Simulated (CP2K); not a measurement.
# PM6 run of CH2Cl2OSi (SMILES ClC1(Cl)O[SiH2]1)

Aim: the vertical singlet–triplet gap of CH2Cl2OSi at PM6, from 2 runs. 

The results are computed with CP2K 2026.2.

3 further runs of the same task are left out: 1 that didn't finish, 2 set aside as unsound or not needed.

### 1 The system as given

The species is CH2Cl2OSi (7 atoms), meant as a singlet with charge 0. As SMILES, `ClC1(Cl)O[SiH2]1`. The coordinates come from a GFN2-xTB relaxation.

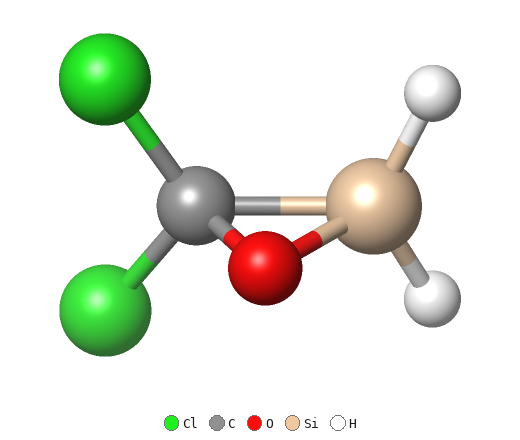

The structure, seen from a chosen angle (chlorine green, carbon grey, oxygen red, silicon light orange, hydrogen white).

### 2 A single-point energy at PM6

The input, calc.inp:

```
&global
   project_name calc
   run_type ENERGY
   print_level MEDIUM
&end global
&force_eval
   method Quickstep
   &dft
      &qs
         method PM6
         eps_default 1.0E-10
         &se
            &coulomb
               cutoff [angstrom] 50
               rc_range [angstrom] 0
            &end coulomb
            &exchange
               cutoff [angstrom] 50
               rc_range [angstrom] 0
            &end exchange
         &end se
      &end qs
      &poisson
         periodic NONE
         poisson_solver ANALYTIC
      &end poisson
      &scf
         scf_guess ATOMIC
         eps_scf 1.0E-06
         max_scf 80
         &diagonalization
            algorithm STANDARD
         &end diagonalization
         &mixing
            method DIRECT_P_MIXING
            alpha 0.4
         &end mixing
      &end scf
      &print
         &moments
            periodic F
            reference COM
            max_moment 1
         &end moments
         &mo ON
            energies T
            occupation_numbers T
            ndigits 6
            &each
               qs_scf 0
            &end each
            add_last NUMERIC
         &end mo
         &hirshfeld OFF
         &end hirshfeld
      &end print
   &end dft
   &subsys
      &cell
         abc 10 11.9 11.5
         periodic NONE
      &end cell
      &coord
         Cl    -0.604840    -1.383860     1.735460
         C      0.026210    -0.777420     0.221520
         Cl     0.466490    -2.079670    -0.860670
         O      1.075570     0.159010     0.402890
         Si    -0.156530     0.995260    -0.332530
         H     -0.880360     1.855910     0.570940
         H      0.073460     1.230770    -1.737600
      &end coord
      &topology
         &center_coordinates
         &end center_coordinates
      &end topology
   &end subsys
&end force_eval
```

The run is started by

```console
$ OMP_NUM_THREADS=1 cp2k.psmp calc.inp > calc.out
```

Output, shortened:

```text
CP2K| version string:                                       CP2K version 2026.2
[...]
 GLOBAL| Method name                                                        CP2K
[...]
 GLOBAL| Run type                                                         ENERGY
[...]
                             - Atoms:                                          7
[...]
                             - Spherical basis functions:                     37
[...]
 Number of electrons:                                                         30
[...]
     1 P_Mix/Diag. 0.40E+00    0.0     0.73734302       -33.0571530659 -3.31E+01
[...]
    19 DIIS/Diag.  0.89E-07    0.0     0.00000033       -37.5667149211 -3.94E-12
  *** SCF run converged in    19 steps ***
  Core-core repulsion energy [eV]:                           1924.65828003826005
  Core Hamiltonian energy [eV]:                             -1647.65456114547715
  Two-electron integral energy [eV]:                        -2598.49203768350299
  Electronic energy [eV]:                                   -2946.90057998722841
  Total energy [eV]:                                        -1022.24229994896859
  Atomic reference energy [eV]:                              1020.79614537695431
  Heat of formation [kcal/mol]:                               -33.34911932249993
[...]
 SE_DIPOLE| Moment [Debye]          1.81662472      -3.90276966       1.79635020
 SE_DIPOLE| Derivative [a.u.]       0.00000000       0.00000000       0.00000000
 ENERGY| Total FORCE_EVAL ( QS ) energy [hartree]            -37.566714921140260
[...]
```

Run time: 0.44 s. Hardware: 1 thread of Arm Neoverse N1, shared host; peak memory 0.14 GiB.

### 3 The triplet

The input, job.inp:

```
&GLOBAL
 PROJECT job
 RUN_TYPE ENERGY
 PRINT_LEVEL MEDIUM
&END GLOBAL

&FORCE_EVAL
 METHOD QS
 &DFT
  CHARGE 0
  MULTIPLICITY 3
  SPIN_POLARIZED T
  &QS
   METHOD PM6
   EPS_DEFAULT 1.0E-10
   &SE
    &COULOMB
     CUTOFF [angstrom] 50
     RC_RANGE [angstrom] 0
    &END COULOMB
    &EXCHANGE
     CUTOFF [angstrom] 50
     RC_RANGE [angstrom] 0
    &END EXCHANGE
   &END SE
  &END QS
  &POISSON
   PERIODIC NONE
   POISSON_SOLVER ANALYTIC
  &END POISSON
  &SCF
   SCF_GUESS ATOMIC
   EPS_SCF 1.0E-06
   MAX_SCF 80
   &DIAGONALIZATION
    ALGORITHM STANDARD
   &END DIAGONALIZATION
   &MIXING
    METHOD DIRECT_P_MIXING
    ALPHA 0.4
   &END MIXING
  &END SCF
  &PRINT
   &MOMENTS
    PERIODIC F
    REFERENCE COM
    MAX_MOMENT 1
   &END MOMENTS
   &MO ON
    ENERGIES T
    OCCUPATION_NUMBERS T
    NDIGITS 6
    &EACH
     QS_SCF 0
    &END EACH
    ADD_LAST NUMERIC
   &END MO
   &HIRSHFELD OFF
   &END HIRSHFELD
  &END PRINT
 &END DFT
 &SUBSYS
  &CELL
   ABC [angstrom] 10 11.9 11.5
   PERIODIC NONE
  &END CELL
  &COORD
   Cl    -0.604840    -1.383860     1.735460
   C      0.026210    -0.777420     0.221520
   Cl     0.466490    -2.079670    -0.860670
   O      1.075570     0.159010     0.402890
   Si    -0.156530     0.995260    -0.332530
   H     -0.880360     1.855910     0.570940
   H      0.073460     1.230770    -1.737600
  &END COORD
  &TOPOLOGY
   &CENTER_COORDINATES
   &END CENTER_COORDINATES
  &END TOPOLOGY
 &END SUBSYS
&END FORCE_EVAL
```

The run is started by

```console
$ OMP_NUM_THREADS=1 cp2k.psmp -i job.inp -o job.out
```

Output, shortened:

```text
CP2K| version string:                                       CP2K version 2026.2
[...]
 GLOBAL| Method name                                                        CP2K
[...]
 GLOBAL| Run type                                                         ENERGY
[...]
                             - Atoms:                                          7
[...]
                             - Spherical basis functions:                     37
[...]
 Number of electrons:                                                         16
[...]
     1 P_Mix/Diag. 0.40E+00    0.0     0.37174550       -33.0571530659 -3.31E+01
[...]
    57 DIIS/Diag.  0.23E-06    0.0     0.00000062       -37.4553856997 -1.56E-13
  *** SCF run converged in    57 steps ***
  Core-core repulsion energy [eV]:                           1924.65828003826005
  Core Hamiltonian energy [eV]:                             -1644.73353061651801
  Two-electron integral energy [eV]:                        -2598.27525438131806
  Electronic energy [eV]:                                   -2943.87115780717704
  Total energy [eV]:                                        -1019.21287776891700
  Atomic reference energy [eV]:                              1020.79614537695431
  Heat of formation [kcal/mol]:                                36.51102129860121
[...]
 SE_DIPOLE| Moment [Debye]          1.88165866      -5.62376800       2.29450127
 SE_DIPOLE| Derivative [a.u.]       0.00000000       0.00000000       0.00000000
 ENERGY| Total FORCE_EVAL ( QS ) energy [hartree]            -37.455385699663651
[...]
```

It took 0.62 s on 1 thread of Arm Neoverse N1, shared host; peak memory 0.14 GiB.

### 4 What came out

Level: PM6.

| quantity | value |
| --- | --- |
| singlet: total energy | -37.56671 Eh |
| singlet: dipole moment | 4.66 D |
| singlet: HOMO energy | -9.69 eV |
| singlet: heat of formation | -33.3 kcal/mol |
| triplet: total energy | -37.45539 Eh |
| triplet: dipole moment | 6.36 D |
| triplet: HOMO energy (highest over α and β) | -7.01 eV |
| triplet: heat of formation | 36.5 kcal/mol |
| vertical energy of the triplet above the singlet | 3.029 eV |

At this shape the triplet lies 3.03 eV (292 kJ/mol) above the singlet.
